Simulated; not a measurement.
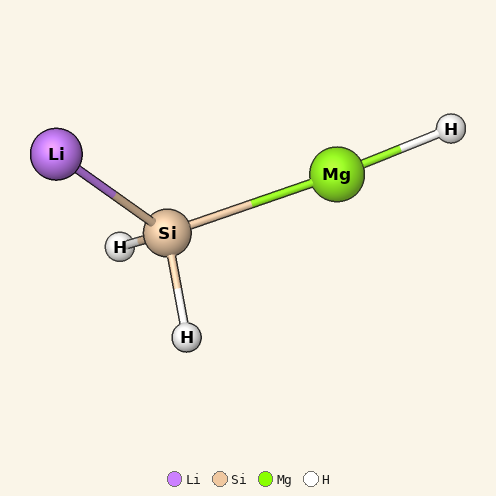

The computed structure is the end point of a PBE0-D4/def2-TZVP optimisation. No frequency run is at hand to confirm it as a minimum. Method: RKS PBE0-D4/def2-TZVPP.

> Give the HOMO energy (Kohn–Sham orbital) at this level.

−4.98 eV.

> What is the LUMO energy (Kohn–Sham orbital)?

−1.45 eV.

The PBE0-D4/def2-TZVPP run behind this (6 atoms in its input) took 1.7 s (wall time) on 2 threads of Arm Neoverse V2. The host was shared, so the time is rough. The program was a development build.
